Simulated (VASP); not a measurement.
# States at the surface and inside: Mo(100)

A slab of 9 layers with Mo(100) faces, relaxed. Computed with PBE in VASP (a plane-wave cutoff of 320 eV and 10 × 10 × 1 k-points). The map gives each layer's density of states an atom. Energies come in steps of 0.2 eV.

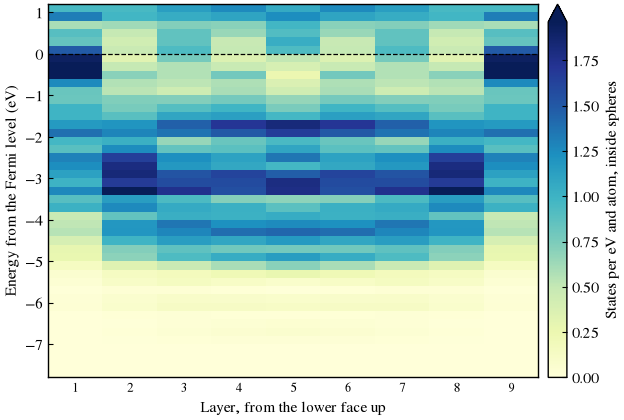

On average between −2 and 0 eV the outermost layers have 1.3 states per eV and atom, the middle layer 0.78. Between −4 and −2 eV the outermost layers have 1.0 states per eV and atom on average, the middle layer 1.2. Real Mo(100) surfaces reconstruct, so theirs may differ. Spin–orbit coupling isn't included.

Run time: 32 s on 4 MPI ranks of Intel Xeon 6975P-C (Granite Rapids), shared host (VASP, SCF, PBE, Mo, 9 atoms, k-mesh 10×10×1, cutoff 320 eV).
